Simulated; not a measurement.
# Phonon dispersion of KBiO₃

KBiO₃ (space group Pm3̄m, No. 221), with a = 4.203 Å. Frequencies computed with PBEsol by linear response on a 4 × 4 × 4 mesh of wavevectors (a plane-wave cutoff of 420 eV and 8 × 8 × 8 k-points), at the computed lattice constants.

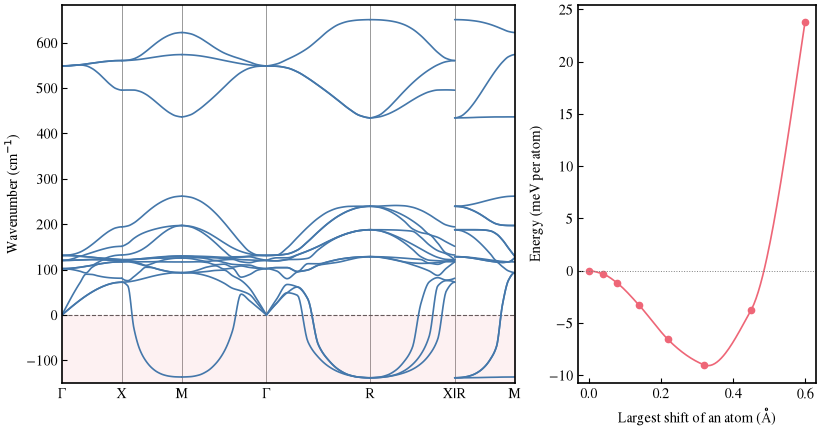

What lies below zero in the plot are imaginary frequencies. Three branches dip below zero; the softest mode has 139i cm⁻¹, at R. In the harmonic approximation the energy therefore falls when the atoms are displaced along that mode, so this structure of KBiO₃ isn't a minimum of the energy with PBEsol. In it O has 100 % of the kinetic energy. The right-hand panel shows the energy as the atoms are moved along this pattern in the fixed cell: it falls to −9.0 meV per atom at a shift of about 0.32 Å and then rises again, one side of a double well. Interpolated over the whole Brillouin zone, roughly 11 % of the modes are imaginary. Whether the structure survives at higher temperature isn't settled by this: that takes anharmonic calculations.

The structure was drawn up for calculations; no measured crystal of this kind stands behind it.

The run (DFPT phonons, PBEsol, KBiO3, 5 atoms, k-mesh 8×8×8, cutoff 420 eV, q-mesh 4×4×4) took 10 min on 4 threads of Arm Neoverse V2, shared host.
